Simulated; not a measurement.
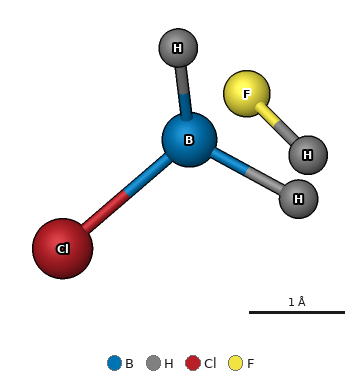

*The structure as given in the input (ball-and-stick view, seen at a tilt).*

Bond lengths as drawn: B–Cl 1.77 Å, B–H 1.21 to 1.33 Å and F–H 1.15 Å.

**Molecular dynamics, with input and output: BH3ClF (part 1 of 3)**

BH3ClF, computed with RKS PBE-D4/def2-SVP.

It belongs to a series of runs on one base structure; here: dynamics from the highest image of the converged band.

## Input
```yaml
crystal:
  periodic: [false, false, false]
  atoms:
    - { symbol: B, position_ang: [-0.056936, -0.196134, 0.042816] }
    - { symbol: H, position_ang: [-0.0849, 0.20877, 1.30543] }
    - { symbol: H, position_ang: [1.025255, -0.000229, -0.457587] }
    - { symbol: Cl, position_ang: [-1.542357, 0.248072, -0.813506] }
    - { symbol: F, position_ang: [-0.123056, -1.755168, 0.599663] }
    - { symbol: H, position_ang: [-0.122907, -0.88821, 1.348586] }
basis:
  gaussian: { orbitals: def2-SVP }
hamiltonian:
  xc: pbe
  dispersion: d4
md:
  timestep: 0.5
  n_steps: 200
  ensemble: nve
  temperature: 100.0
  initial_velocities: maxwell_boltzmann
  seed: 4188
```

Machine: 1 thread of Arm Neoverse V2, 24 GiB of memory available, shared host.

Run as:
```bash
dft run input.yaml --threads 1 --pin off --max-ram 2048MiB --backend cpu --events-out ev --progress --plain --runs-dir out
```

## What the program printed
```
Engine: dft, aarch64-unknown-linux-gnu
Functional definition: PBE
  parameter kappa = 0.804
  parameter beta = 0.06672455060314922
  exchange = pbe_x(kappa = kappa, mu = beta*pi^2/3)
  correlation = pbe_c(beta = beta)
671 factors; their error is unknown
mean field evaluation 1: about -15947.6710 eV, gradient 2.3e1 eV
mean field evaluation 2: about -15946.8362 eV, gradient 3.3e1 eV
mean field evaluation 4: about -15949.0458 eV, gradient 2.6e0 eV
mean field evaluation 8: about -15949.0608 eV, gradient 1.2e-2 eV
mean field evaluation 16: about -15949.0292 eV, gradient 4.9e-5 eV
mean field -15949.02916193 eV, -586.1160110606 hartree, gradient 4.9e-5 eV, S^2 0.000000; 0 other end points of the search recorded, 0 dependent functions left out
the calculation of the forces begins
reference -15949.02918666 eV, -586.1160119693 hartree; 17, 17 occupied and 44, 44 virtual orbitals, 671 factors
md step     0: t =     0.00 fs  T =   100.0 K  F+E_penalty+E_count = -15949.10520054 eV  E_kin = 0.051704 eV  conserved = -15949.05349654 eV  (24 SCF iters)
these checks for a lower state are left out or cut short: starts, cluster_reference, orbital_swaps, neighbouring_geometries, increment
671 factors; their error is unknown
mean field -15949.02854374 eV, -586.1159883425 hartree, gradient 1.2e-5 eV, S^2 0.000000; 0 other end points of the search recorded, 0 dependent functions left out
the calculation of the forces begins
reference -15949.02856846 eV, -586.1159892511 hartree; 17, 17 occupied and 44, 44 virtual orbitals, 671 factors
md step     1: t =     0.50 fs  T =    98.6 K  F+E_penalty+E_count = -15949.10446033 eV  E_kin = 0.050970 eV  conserved = -15949.05349032 eV  (29 SCF iters)
[... from here on the SCF iterations and repeated set-up lines of each step are left out, up to the last step ...]
md step     2: t =     1.00 fs  T =    94.5 K  F+E_penalty+E_count = -15949.10234565 eV  E_kin = 0.048874 eV  conserved = -15949.05347145 eV  (29 SCF iters)
md step     3: t =     1.50 fs  T =    88.4 K  F+E_penalty+E_count = -15949.09915625 eV  E_kin = 0.045713 eV  conserved = -15949.05344346 eV  (29 SCF iters)
md step     4: t =     2.00 fs  T =    81.1 K  F+E_penalty+E_count = -15949.09533422 eV  E_kin = 0.041922 eV  conserved = -15949.05341209 eV  (30 SCF iters)
md step     5: t =     2.50 fs  T =    73.5 K  F+E_penalty+E_count = -15949.09137309 eV  E_kin = 0.037989 eV  conserved = -15949.05338420 eV  (30 SCF iters)
md step     6: t =     3.00 fs  T =    66.4 K  F+E_penalty+E_count = -15949.08771333 eV  E_kin = 0.034348 eV  conserved = -15949.05336516 eV  (30 SCF iters)
md step     7: t =     3.50 fs  T =    60.5 K  F+E_penalty+E_count = -15949.08465606 eV  E_kin = 0.031298 eV  conserved = -15949.05335789 eV  (30 SCF iters)
md step     8: t =     4.00 fs  T =    56.0 K  F+E_penalty+E_count = -15949.08231829 eV  E_kin = 0.028957 eV  conserved = -15949.05336167 eV  (30 SCF iters)
md step     9: t =     4.50 fs  T =    52.7 K  F+E_penalty+E_count = -15949.08064351 eV  E_kin = 0.027271 eV  conserved = -15949.05337270 eV  (30 SCF iters)
md step    10: t =     5.00 fs  T =    50.4 K  F+E_penalty+E_count = -15949.07946006 eV  E_kin = 0.026075 eV  conserved = -15949.05338556 eV  (30 SCF iters)
md step    11: t =     5.50 fs  T =    48.7 K  F+E_penalty+E_count = -15949.07856521 eV  E_kin = 0.025170 eV  conserved = -15949.05339500 eV  (30 SCF iters)
md step    12: t =     6.00 fs  T =    47.2 K  F+E_penalty+E_count = -15949.07780676 eV  E_kin = 0.024409 eV  conserved = -15949.05339765 eV  (30 SCF iters)
md step    13: t =     6.50 fs  T =    45.9 K  F+E_penalty+E_count = -15949.07713780 eV  E_kin = 0.023745 eV  conserved = -15949.05339244 eV  (30 SCF iters)
md step    14: t =     7.00 fs  T =    45.0 K  F+E_penalty+E_count = -15949.07663407 eV  E_kin = 0.023253 eV  conserved = -15949.05338089 eV  (30 SCF iters)
md step    15: t =     7.50 fs  T =    44.7 K  F+E_penalty+E_count = -15949.07647352 eV  E_kin = 0.023108 eV  conserved = -15949.05336592 eV  (30 SCF iters)
md step    16: t =     8.00 fs  T =    45.5 K  F+E_penalty+E_count = -15949.07689041 eV  E_kin = 0.023539 eV  conserved = -15949.05335118 eV  (25 SCF iters)
md step    17: t =     8.50 fs  T =    47.9 K  F+E_penalty+E_count = -15949.07811826 eV  E_kin = 0.024778 eV  conserved = -15949.05334002 eV  (30 SCF iters)
md step    18: t =     9.00 fs  T =    52.2 K  F+E_penalty+E_count = -15949.08033582 eV  E_kin = 0.027001 eV  conserved = -15949.05333497 eV  (30 SCF iters)
md step    19: t =     9.50 fs  T =    58.6 K  F+E_penalty+E_count = -15949.08362591 eV  E_kin = 0.030288 eV  conserved = -15949.05333743 eV  (30 SCF iters)
md step    20: t =    10.00 fs  T =    66.9 K  F+E_penalty+E_count = -15949.08795237 eV  E_kin = 0.034605 eV  conserved = -15949.05334754 eV  (30 SCF iters)
md step    21: t =    10.50 fs  T =    77.0 K  F+E_penalty+E_count = -15949.09315774 eV  E_kin = 0.039794 eV  conserved = -15949.05336408 eV  (30 SCF iters)
md step    22: t =    11.00 fs  T =    88.2 K  F+E_penalty+E_count = -15949.09898306 eV  E_kin = 0.045598 eV  conserved = -15949.05338476 eV  (30 SCF iters)
md step    23: t =    11.50 fs  T =   100.0 K  F+E_penalty+E_count = -15949.10510740 eV  E_kin = 0.051701 eV  conserved = -15949.05340592 eV  (28 SCF iters)
md step    24: t =    12.00 fs  T =   111.8 K  F+E_penalty+E_count = -15949.11120458 eV  E_kin = 0.057781 eV  conserved = -15949.05342366 eV  (28 SCF iters)
md step    25: t =    12.50 fs  T =   123.0 K  F+E_penalty+E_count = -15949.11700635 eV  E_kin = 0.063572 eV  conserved = -15949.05343427 eV  (28 SCF iters)
md step    26: t =    13.00 fs  T =   133.3 K  F+E_penalty+E_count = -15949.12236118 eV  E_kin = 0.068926 eV  conserved = -15949.05343519 eV  (28 SCF iters)
md step    27: t =    13.50 fs  T =   142.8 K  F+E_penalty+E_count = -15949.12727448 eV  E_kin = 0.073849 eV  conserved = -15949.05342587 eV  (28 SCF iters)
md step    28: t =    14.00 fs  T =   151.8 K  F+E_penalty+E_count = -15949.13191704 eV  E_kin = 0.078509 eV  conserved = -15949.05340809 eV  (28 SCF iters)
md step    29: t =    14.50 fs  T =   160.9 K  F+E_penalty+E_count = -15949.13659553 eV  E_kin = 0.083210 eV  conserved = -15949.05338603 eV  (28 SCF iters)
md step    30: t =    15.00 fs  T =   170.8 K  F+E_penalty+E_count = -15949.14168744 eV  E_kin = 0.088322 eV  conserved = -15949.05336510 eV  (28 SCF iters)
md step    31: t =    15.50 fs  T =   182.2 K  F+E_penalty+E_count = -15949.14755567 eV  E_kin = 0.094205 eV  conserved = -15949.05335060 eV  (28 SCF iters)
md step    32: t =    16.00 fs  T =   195.6 K  F+E_penalty+E_count = -15949.15446540 eV  E_kin = 0.101119 eV  conserved = -15949.05334612 eV  (28 SCF iters)
md step    33: t =    16.50 fs  T =   211.2 K  F+E_penalty+E_count = -15949.16252625 eV  E_kin = 0.109174 eV  conserved = -15949.05335272 eV  (28 SCF iters)
md step    34: t =    17.00 fs  T =   228.8 K  F+E_penalty+E_count = -15949.17167327 eV  E_kin = 0.118304 eV  conserved = -15949.05336899 eV  (25 SCF iters)
md step    35: t =    17.50 fs  T =   248.1 K  F+E_penalty+E_count = -15949.18168651 eV  E_kin = 0.128295 eV  conserved = -15949.05339184 eV  (28 SCF iters)
md step    36: t =    18.00 fs  T =   268.5 K  F+E_penalty+E_count = -15949.19223754 eV  E_kin = 0.138820 eV  conserved = -15949.05341746 eV  (28 SCF iters, 3 dispersion substeps)
md step    37: t =    18.50 fs  T =   289.2 K  F+E_penalty+E_count = -15949.20294841 eV  E_kin = 0.149506 eV  conserved = -15949.05344201 eV  (28 SCF iters, 3 dispersion substeps)
md step    38: t =    19.00 fs  T =   309.4 K  F+E_penalty+E_count = -15949.21345396 eV  E_kin = 0.159992 eV  conserved = -15949.05346194 eV  (28 SCF iters, 3 dispersion substeps)
md step    39: t =    19.50 fs  T =   328.8 K  F+E_penalty+E_count = -15949.22346230 eV  E_kin = 0.169989 eV  conserved = -15949.05347377 eV  (28 SCF iters, 3 dispersion substeps)
md step    40: t =    20.00 fs  T =   346.9 K  F+E_penalty+E_count = -15949.23281042 eV  E_kin = 0.179336 eV  conserved = -15949.05347490 eV  (28 SCF iters, 3 dispersion substeps)
md step    41: t =    20.50 fs  T =   363.7 K  F+E_penalty+E_count = -15949.24150362 eV  E_kin = 0.188039 eV  conserved = -15949.05346489 eV  (28 SCF iters, 3 dispersion substeps)
md step    42: t =    21.00 fs  T =   379.6 K  F+E_penalty+E_count = -15949.24972172 eV  E_kin = 0.196275 eV  conserved = -15949.05344634 eV  (28 SCF iters, 3 dispersion substeps)
md step    43: t =    21.50 fs  T =   395.2 K  F+E_penalty+E_count = -15949.25777807 eV  E_kin = 0.204354 eV  conserved = -15949.05342440 eV  (28 SCF iters, 3 dispersion substeps)
md step    44: t =    22.00 fs  T =   411.2 K  F+E_penalty+E_count = -15949.26603208 eV  E_kin = 0.212625 eV  conserved = -15949.05340664 eV  (27 SCF iters, 3 dispersion substeps)
md step    45: t =    22.50 fs  T =   428.1 K  F+E_penalty+E_count = -15949.27476960 eV  E_kin = 0.221369 eV  conserved = -15949.05340050 eV  (29 SCF iters, 3 dispersion substeps)
md step    46: t =    23.00 fs  T =   446.1 K  F+E_penalty+E_count = -15949.28408491 eV  E_kin = 0.230674 eV  conserved = -15949.05341086 eV  (28 SCF iters, 3 dispersion substeps)
md step    47: t =    23.50 fs  T =   464.9 K  F+E_penalty+E_count = -15949.29380273 eV  E_kin = 0.240365 eV  conserved = -15949.05343812 eV  (27 SCF iters, 3 dispersion substeps)
md step    48: t =    24.00 fs  T =   483.5 K  F+E_penalty+E_count = -15949.30347300 eV  E_kin = 0.249996 eV  conserved = -15949.05347716 eV  (27 SCF iters, 3 dispersion substeps)
md step    49: t =    24.50 fs  T =   500.8 K  F+E_penalty+E_count = -15949.31245392 eV  E_kin = 0.258936 eV  conserved = -15949.05351776 eV  (27 SCF iters, 3 dispersion substeps)
md step    50: t =    25.00 fs  T =   515.5 K  F+E_penalty+E_count = -15949.32007220 eV  E_kin = 0.266525 eV  conserved = -15949.05354757 eV  (26 SCF iters, 3 dispersion substeps)
md step    51: t =    25.50 fs  T =   526.6 K  F+E_penalty+E_count = -15949.32581763 eV  E_kin = 0.272262 eV  conserved = -15949.05355605 eV  (26 SCF iters, 3 dispersion substeps)
md step    52: t =    26.00 fs  T =   533.8 K  F+E_penalty+E_count = -15949.32950905 eV  E_kin = 0.275970 eV  conserved = -15949.05353871 eV  (25 SCF iters, 3 dispersion substeps)
md step    53: t =    26.50 fs  T =   537.4 K  F+E_penalty+E_count = -15949.33136626 eV  E_kin = 0.277867 eV  conserved = -15949.05349963 eV  (26 SCF iters, 3 dispersion substeps)
md step    54: t =    27.00 fs  T =   538.6 K  F+E_penalty+E_count = -15949.33194991 eV  E_kin = 0.278499 eV  conserved = -15949.05345058 eV  (26 SCF iters, 3 dispersion substeps)
md step    55: t =    27.50 fs  T =   538.8 K  F+E_penalty+E_count = -15949.33198424 eV  E_kin = 0.278578 eV  conserved = -15949.05340653 eV  (25 SCF iters, 3 dispersion substeps)
md step    56: t =    28.00 fs  T =   539.1 K  F+E_penalty+E_count = -15949.33213145 eV  E_kin = 0.278752 eV  conserved = -15949.05337943 eV  (26 SCF iters, 3 dispersion substeps)
md step    57: t =    28.50 fs  T =   540.5 K  F+E_penalty+E_count = -15949.33281076 eV  E_kin = 0.279437 eV  conserved = -15949.05337372 eV  (26 SCF iters, 3 dispersion substeps)
md step    58: t =    29.00 fs  T =   543.0 K  F+E_penalty+E_count = -15949.33412950 eV  E_kin = 0.280744 eV  conserved = -15949.05338571 eV  (26 SCF iters, 3 dispersion substeps)
md step    59: t =    29.50 fs  T =   546.4 K  F+E_penalty+E_count = -15949.33593482 eV  E_kin = 0.282528 eV  conserved = -15949.05340693 eV  (24 SCF iters, 3 dispersion substeps)
md step    60: t =    30.00 fs  T =   550.3 K  F+E_penalty+E_count = -15949.33793761 eV  E_kin = 0.284509 eV  conserved = -15949.05342869 eV  (24 SCF iters, 3 dispersion substeps)
md step    61: t =    30.50 fs  T =   553.9 K  F+E_penalty+E_count = -15949.33984038 eV  E_kin = 0.286395 eV  conserved = -15949.05344542 eV  (24 SCF iters, 3 dispersion substeps)
md step    62: t =    31.00 fs  T =   556.9 K  F+E_penalty+E_count = -15949.34141862 eV  E_kin = 0.287963 eV  conserved = -15949.05345547 eV  (25 SCF iters, 3 dispersion substeps)
md step    63: t =    31.50 fs  T =   559.1 K  F+E_penalty+E_count = -15949.34254213 eV  E_kin = 0.289082 eV  conserved = -15949.05346004 eV  (23 SCF iters, 3 dispersion substeps)
md step    64: t =    32.00 fs  T =   560.3 K  F+E_penalty+E_count = -15949.34315398 eV  E_kin = 0.289693 eV  conserved = -15949.05346101 eV  (23 SCF iters, 3 dispersion substeps)
md step    65: t =    32.50 fs  T =   560.5 K  F+E_penalty+E_count = -15949.34323977 eV  E_kin = 0.289781 eV  conserved = -15949.05345916 eV  (22 SCF iters, 3 dispersion substeps)
md step    66: t =    33.00 fs  T =   559.6 K  F+E_penalty+E_count = -15949.34281482 eV  E_kin = 0.289361 eV  conserved = -15949.05345355 eV  (23 SCF iters, 3 dispersion substeps)
md step    67: t =    33.50 fs  T =   558.0 K  F+E_penalty+E_count = -15949.34194020 eV  E_kin = 0.288498 eV  conserved = -15949.05344207 eV  (23 SCF iters, 3 dispersion substeps)
md step    68: t =    34.00 fs  T =   555.7 K  F+E_penalty+E_count = -15949.34075633 eV  E_kin = 0.287333 eV  conserved = -15949.05342364 eV  (23 SCF iters, 3 dispersion substeps)
md step    69: t =    34.50 fs  T =   553.3 K  F+E_penalty+E_count = -15949.33950264 eV  E_kin = 0.286102 eV  conserved = -15949.05340039 eV  (23 SCF iters, 3 dispersion substeps)
md step    70: t =    35.00 fs  T =   551.4 K  F+E_penalty+E_count = -15949.33848789 eV  E_kin = 0.285109 eV  conserved = -15949.05337888 eV  (23 SCF iters, 3 dispersion substeps)
md step    71: t =    35.50 fs  T =   550.5 K  F+E_penalty+E_count = -15949.33799324 eV  E_kin = 0.284625 eV  conserved = -15949.05336871 eV  (22 SCF iters, 3 dispersion substeps)
md step    72: t =    36.00 fs  T =   550.7 K  F+E_penalty+E_count = -15949.33813144 eV  E_kin = 0.284753 eV  conserved = -15949.05337809 eV  (23 SCF iters, 3 dispersion substeps)
md step    73: t =    36.50 fs  T =   551.8 K  F+E_penalty+E_count = -15949.33872813 eV  E_kin = 0.285320 eV  conserved = -15949.05340862 eV  (23 SCF iters, 3 dispersion substeps)
md step    74: t =    37.00 fs  T =   552.9 K  F+E_penalty+E_count = -15949.33930301 eV  E_kin = 0.285850 eV  conserved = -15949.05345261 eV  (23 SCF iters, 3 dispersion substeps)
md step    75: t =    37.50 fs  T =   552.6 K  F+E_penalty+E_count = -15949.33919013 eV  E_kin = 0.285695 eV  conserved = -15949.05349528 eV  (24 SCF iters, 3 dispersion substeps)
md step    76: t =    38.00 fs  T =   549.7 K  F+E_penalty+E_count = -15949.33776300 eV  E_kin = 0.284242 eV  conserved = -15949.05352076 eV  (23 SCF iters, 3 dispersion substeps)
md step    77: t =    38.50 fs  T =   543.8 K  F+E_penalty+E_count = -15949.33467230 eV  E_kin = 0.281153 eV  conserved = -15949.05351936 eV  (24 SCF iters, 3 dispersion substeps)
md step    78: t =    39.00 fs  T =   534.8 K  F+E_penalty+E_count = -15949.32999100 eV  E_kin = 0.276500 eV  conserved = -15949.05349071 eV  (24 SCF iters, 3 dispersion substeps)
md step    79: t =    39.50 fs  T =   523.7 K  F+E_penalty+E_count = -15949.32420961 eV  E_kin = 0.270765 eV  conserved = -15949.05344438 eV  (24 SCF iters, 3 dispersion substeps)
md step    80: t =    40.00 fs  T =   511.9 K  F+E_penalty+E_count = -15949.31808352 eV  E_kin = 0.264688 eV  conserved = -15949.05339556 eV  (24 SCF iters, 3 dispersion substeps)
md step    81: t =    40.50 fs  T =   501.0 K  F+E_penalty+E_count = -15949.31239418 eV  E_kin = 0.259035 eV  conserved = -15949.05335935 eV  (24 SCF iters, 3 dispersion substeps)
md step    82: t =    41.00 fs  T =   492.0 K  F+E_penalty+E_count = -15949.30771087 eV  E_kin = 0.254365 eV  conserved = -15949.05334579 eV  (23 SCF iters, 3 dispersion substeps)
md step    83: t =    41.50 fs  T =   485.2 K  F+E_penalty+E_count = -15949.30423440 eV  E_kin = 0.250878 eV  conserved = -15949.05335653 eV  (25 SCF iters, 3 dispersion substeps)
md step    84: t =    42.00 fs  T =   480.4 K  F+E_penalty+E_count = -15949.30177380 eV  E_kin = 0.248389 eV  conserved = -15949.05338460 eV  (24 SCF iters, 3 dispersion substeps)
md step    85: t =    42.50 fs  T =   476.6 K  F+E_penalty+E_count = -15949.29985798 eV  E_kin = 0.246440 eV  conserved = -15949.05341758 eV  (25 SCF iters, 3 dispersion substeps)
md step    86: t =    43.00 fs  T =   472.9 K  F+E_penalty+E_count = -15949.29793188 eV  E_kin = 0.244489 eV  conserved = -15949.05344303 eV  (24 SCF iters, 3 dispersion substeps)
md step    87: t =    43.50 fs  T =   468.2 K  F+E_penalty+E_count = -15949.29555242 eV  E_kin = 0.242098 eV  conserved = -15949.05345414 eV  (23 SCF iters, 3 dispersion substeps)
md step    88: t =    44.00 fs  T =   462.3 K  F+E_penalty+E_count = -15949.29250150 eV  E_kin = 0.239050 eV  conserved = -15949.05345152 eV  (23 SCF iters, 3 dispersion substeps)
md step    89: t =    44.50 fs  T =   455.2 K  F+E_penalty+E_count = -15949.28878229 eV  E_kin = 0.235341 eV  conserved = -15949.05344138 eV  (23 SCF iters, 3 dispersion substeps)
md step    90: t =    45.00 fs  T =   447.0 K  F+E_penalty+E_count = -15949.28453028 eV  E_kin = 0.231100 eV  conserved = -15949.05343018 eV  (23 SCF iters, 3 dispersion substeps)
md step    91: t =    45.50 fs  T =   438.1 K  F+E_penalty+E_count = -15949.27991745 eV  E_kin = 0.226497 eV  conserved = -15949.05342001 eV  (24 SCF iters, 3 dispersion substeps)
```

Cost: the PBE-D4/def2-SVP dynamics run behind this (6 atoms in its input) took 2.8 min of wall time on one thread of Arm Neoverse V2. The machine was shared, so the time is rough. The program was a development build.
